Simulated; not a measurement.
**CH2SSi: density, localisation and related maps**

Input

```
crystal:
  periodic: [false, false, false]
  atoms:
    - {symbol: Si, position_ang: [0.181700, 0.571858, -0.684655]}
    - {symbol: C, position_ang: [0.241213, -0.739651, 0.519270]}
    - {symbol: S, position_ang: [0.602141, -1.949586, 1.394603]}
    - {symbol: H, position_ang: [-1.108662, 0.320119, -1.389705]}
    - {symbol: H, position_ang: [0.083609, 1.797261, 0.160488]}
basis:
  gaussian: {orbitals: def2-TZVPP}
hamiltonian: {xc: pbe0, dispersion: d4}
output: {orbitals: {seedname: orbitals}}
```

Run with:

```sh
dft run in.yaml --threads 2 --pin off --events-out ev --progress --plain --max-ram 4352MiB
```

Geometry: PBE0-D4/def2-TZVP.

Level of theory: RKS PBE0-D4/def2-TZVPP.

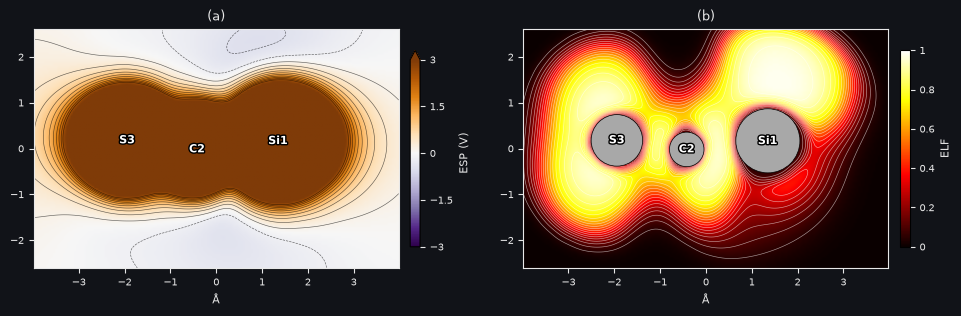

Figure 1. (a) molecular electrostatic potential; (b) electron localisation function on the plane of atoms Si1, C2 and S3. Grey discs cover the atomic cores in the ELF map.

**What do the fields say about this system?**

- Atoms in the plane: Si, C and S.
- C–S (1.54 Å): the ELF peaks at about 0.90 between the atoms; a covalent bond.
- C–Si (1.78 Å): the ELF peaks at about 0.95 between the atoms, as expected for a covalent bond.
- The ELF also peaks beside S3 and Si1, away from the bonds: lone-pair regions.
- In this plane, outside the dense part of the molecule, the potential is most negative (−0.5 V) near C2.

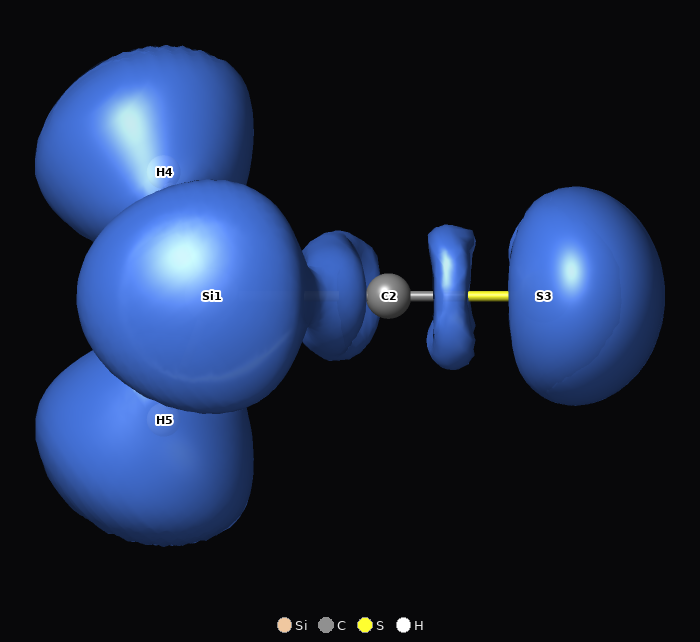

Figure 2. Isosurface of the electron localisation function at 0.8 (blue), seen at an oblique angle. Only the valence region is drawn (cores and ρ < 0.01 e/Å³ removed).

**Identify the bonds, lone pairs and shells in this picture.**

The surface consists of one region between bonded C–S atoms (shared pairs), two regions around hydrogen nuclei, one ring or bowl of non-bonding electrons around S and one joined region spread over several atoms (C, Si), in which their bonds and any lone pairs are merged.

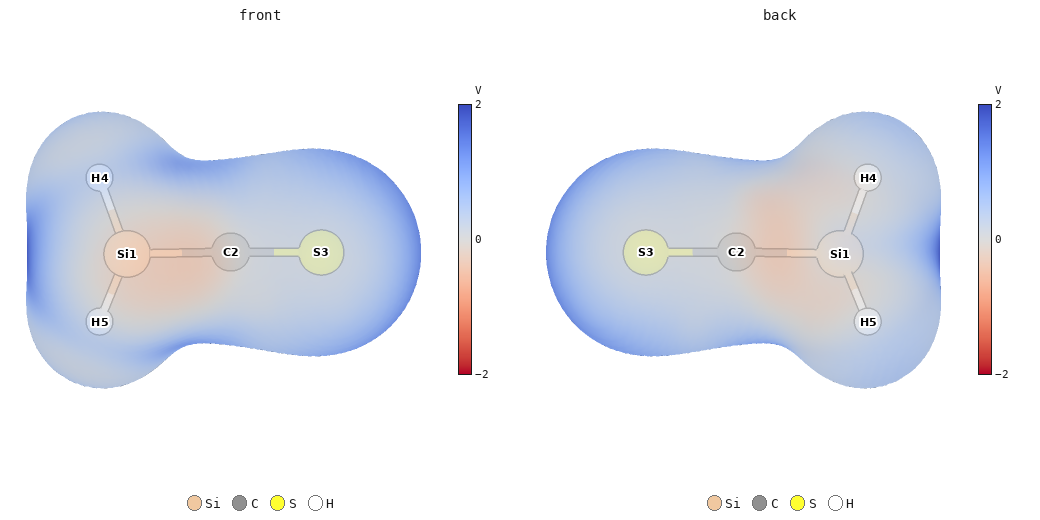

Figure 3. The molecular electrostatic potential painted on the density surface at 0.004 e/bohr³, seen from the front and from behind; the colour scale runs from red (negative) to blue (positive).

**Where is the surface potential most negative and most positive?**

The most negative region (about −0.4 V) lies over C2, the most positive (about +1.6 V) over Si1.

The PBE0-D4/def2-TZVPP run behind this (5 atoms in its input) needed 1.4 s of wall time on 2 threads of Arm Neoverse V1. The host was shared, so the time is rough. The program was a development build.
